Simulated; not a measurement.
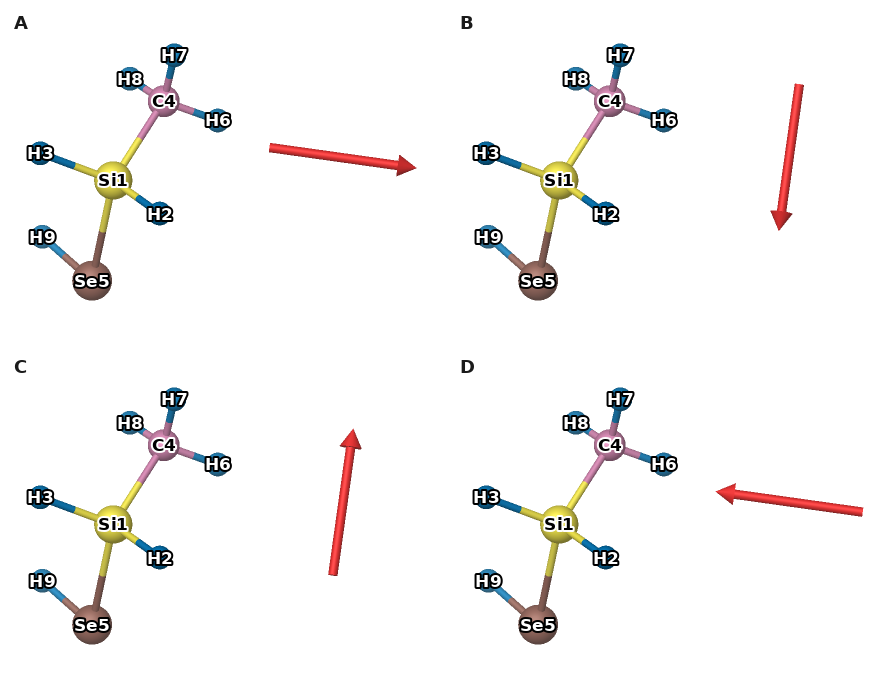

The same molecule four times, each with an arrow. The geometry was computed by an optimisation with PBE0-D4/def2-TZVP. Method: RKS PBE0-D4/def2-TZVP.

Which arrow points along the dipole moment, from the negative to the positive end?

C. The dipole moment is 1.65 D; it points from the side of Se5 to the side of H7 (the outermost atoms at the two ends).

The PBE0-D4/def2-TZVP vibrational analysis behind this (9 atoms in its input) took 76 s of wall time on 4 threads of Arm Neoverse V1. The host was shared, so the time is rough. The program was a development build.
